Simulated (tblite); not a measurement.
# C2H12SSi4: the cost of one run

Computed with tblite 0.8.0 and PySCF 2.14.0, with density-fitted response routines of our own, on a single molecule in the gas phase. Atoms are numbered from 0 throughout.

**1. The starting structure**

19 atoms, charge 0, multiplicity 1; geometry from: force field or distance geometry start.

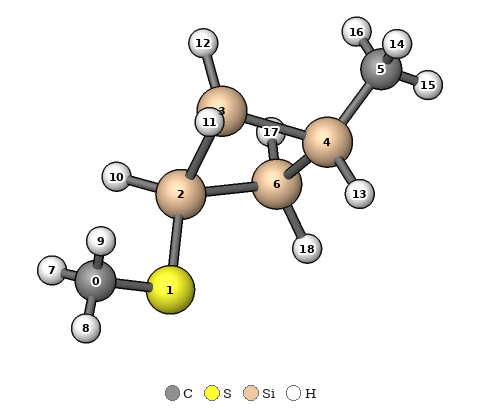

As it starts; carbon grey, sulfur yellow, silicon light orange, hydrogen white, atoms numbered.

**2. Relaxing the molecule with GFN2-xTB**

What the job is given:

```
{"job": {"kind": "relax", "xc": "GFN2-xTB", "basis": "xTB"}, "charge": 0, "multiplicity": 1}
C     -3.833900     0.484700     0.191100
S     -2.518300    -0.015300     1.294900
Si    -1.061800    -0.927600     0.012300
Si     0.177800     0.600700    -1.162600
Si     1.669100     0.532700     0.579500
C      3.405200     0.498200     0.007600
Si     0.852500    -1.537100     1.062900
H     -4.252300    -0.371900    -0.329500
H     -4.636200     0.949800     0.777100
H     -3.484700     1.215400    -0.534000
H     -1.710800    -1.976900    -0.832100
H     -0.481300     1.909300    -1.368500
H      0.747900     0.028000    -2.395300
H      1.401300     1.550300     1.621400
H      3.712100     1.473300    -0.403600
H      4.089500     0.276100     0.849300
H      3.583000    -0.252600    -0.761100
H      1.594000    -2.609400     0.336100
H      0.737200    -1.818400     2.529900
```

Launch:

```console
$ OMP_NUM_THREADS=1 python probes_run.py task.json out
```

This one command runs all jobs of the session in turn.

**Question.** How long does this first job take on 1 thread of Arm Neoverse N1, shared host?

About 2.9 s.
